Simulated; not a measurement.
# C$_{4}$H$_{10}$Cl$_{3}$HfN: what the fields show

Input file:

```
crystal:
  periodic: [false, false, false]
  atoms:
    - {symbol: C, position_ang: [-0.946658, -2.115511, -0.350301]}
    - {symbol: C, position_ang: [-0.294770, -1.104308, 0.571168]}
    - {symbol: N, position_ang: [-0.188043, 0.220291, -0.017305]}
    - {symbol: C, position_ang: [0.234806, 1.240366, 0.939462]}
    - {symbol: C, position_ang: [1.693543, 1.136122, 1.352754]}
    - {symbol: Hf, position_ang: [-0.589941, 0.725322, -1.908996]}
    - {symbol: Cl, position_ang: [0.055409, 2.953128, -2.247918]}
    - {symbol: Cl, position_ang: [-2.898729, 0.497904, -2.289314]}
    - {symbol: Cl, position_ang: [0.611646, -0.651792, -3.384243]}
    - {symbol: H, position_ang: [-0.360349, -2.274428, -1.259558]}
    - {symbol: H, position_ang: [-1.958027, -1.808046, -0.630075]}
    - {symbol: H, position_ang: [-1.024964, -3.081762, 0.150890]}
    - {symbol: H, position_ang: [-0.882652, -1.024814, 1.496902]}
    - {symbol: H, position_ang: [0.698123, -1.469943, 0.862103]}
    - {symbol: H, position_ang: [0.060313, 2.231028, 0.508419]}
    - {symbol: H, position_ang: [-0.412060, 1.175976, 1.825395]}
    - {symbol: H, position_ang: [1.910387, 0.186260, 1.844638]}
    - {symbol: H, position_ang: [1.943659, 1.936471, 2.052915]}
    - {symbol: H, position_ang: [2.348338, 1.227756, 0.483065]}
basis:
  gaussian: {orbitals: def2-TZVPP}
hamiltonian: {xc: pbe0, dispersion: d4}
output: {orbitals: {seedname: orbitals}}
```

Run with:

```sh
dft run in.yaml --threads 4 --pin off --events-out ev --progress --plain --max-ram 46080MiB --backend cuda --devices 0, --max-vram 37GiB
```

Geometry: PBE0-D4/def2-TZVP; core potentials replace the inner electrons of Hf.

Method: RKS PBE0-D4/def2-TZVPP.

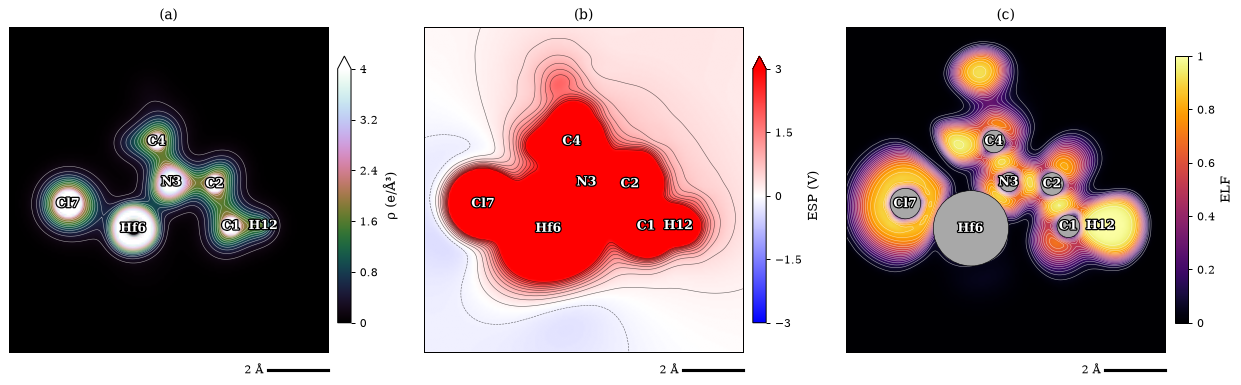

Figure 1. (a) electron density; (b) molecular electrostatic potential; (c) electron localisation function on the plane of atoms N3, Hf6 and Cl7. Grey discs cover the atomic cores in the ELF map.

Interpret the plot.

Answer. Atoms in the plane: C, N, Hf, Cl and H.
C–N (1.45 Å): ρ at the midpoint is about 1.9 e/Å³; the ELF peaks at about 0.90 between the atoms, as expected for a covalent bond.
C–C (1.52 Å): ρ is about 1.7 e/Å³ halfway; the ELF peaks at about 0.95 between the atoms, as expected for a covalent bond.
Hf–N (2.00 Å): the density is about 0.91 e/Å³ at the midpoint; the ELF peaks at about 0.90 in the valence shell of N, 0.6 Å from its nucleus, and is about 0.30 at the midpoint.
Hf–Cl (2.34 Å): the density is about 0.61 e/Å³ at the midpoint; the ELF peaks at about 0.85 in the valence shell of Cl, 0.8 Å from its nucleus, and is about 0.35 at the midpoint.
C–Hf (3.01 Å): ρ is about 0.53 e/Å³ halfway; the ELF is about 0.55 at the midpoint.
In this plane, outside the dense part of the molecule, the potential is most negative (−0.4 V) near Cl7.

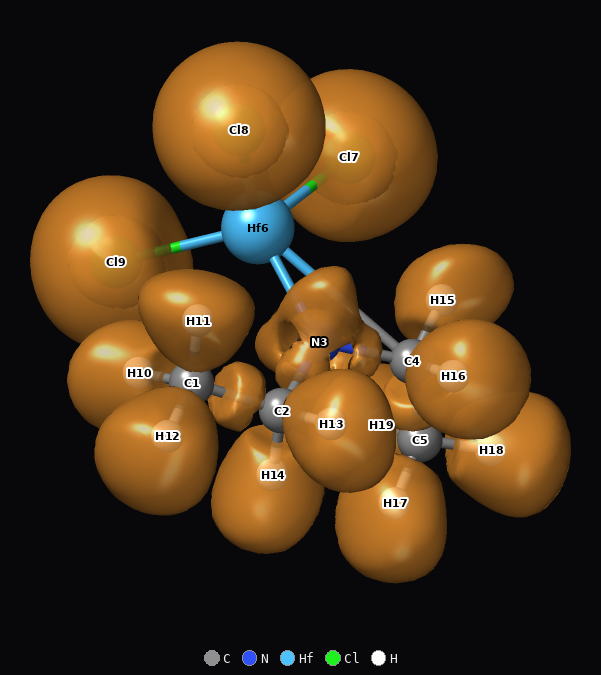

Figure 2. Isosurface of the electron localisation function at 0.75 (orange), seen at an oblique angle. Core shells and regions of very low density are left out.

Describe the localisation domains.

Answer. The surface consists of two regions between bonded C–C atoms (shared pairs), ten regions around hydrogen nuclei, one region on N in which the atom's valence shell and bonds are merged and three regions wrapped around Cl (the valence shell of each).

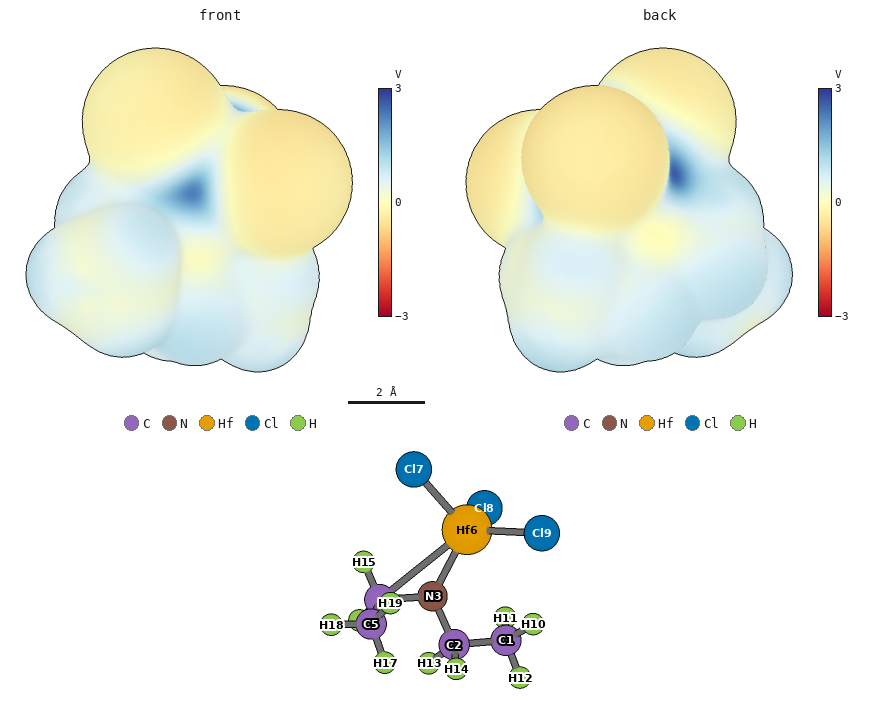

Figure 3. The electrostatic potential painted on the density surface at 0.002 e/bohr³, seen from the front and from behind; the colour scale runs from red (negative) to blue (positive). The bare structure is drawn below in the same view.

Describe the electrostatic potential map.

Answer. The most negative region (about −0.5 V) lies over Cl8 and Cl9, the most positive (about +2.3 V) over Hf6.

Cost: the PBE0-D4/def2-TZVPP single point behind this (19 atoms in its input) took 2.7 s of wall time on one NVIDIA H100 GPU, with 4 threads of AMD EPYC 7R13. The host and GPU were shared, so the time is rough. The program was a development build.
